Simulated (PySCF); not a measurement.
```xyz
6
charge 0, multiplicity 1
N     2.0979    0.5379   -0.2893
C     0.9920    0.2149   -0.1844
C    -0.3913   -0.2011   -0.0641
Br   -1.2882    0.6803    1.4127
H    -0.4498   -1.2833    0.1120
H    -0.9448    0.0477   -0.9792
```

What structure does this define?

It has 6 atoms: 2 carbon, 2 hydrogen, 1 bromine and 1 nitrogen (C2H2BrN). SMILES: `N#CCBr`. It has no ring. Among its groups: nitrile, C–Br bond. This geometry has Cs symmetry. Coordination: 1 C linear; 1 C tetrahedral.

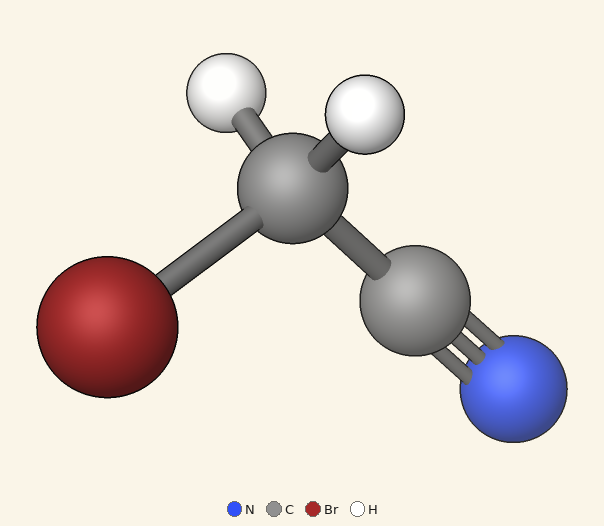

The picture comes from a calculation with PySCF.

Cost: the PBE0/pcSseg-1 NMR shielding run behind this (6 atoms in its input) took 3.5 s (wall time) on one thread (processor not recorded).
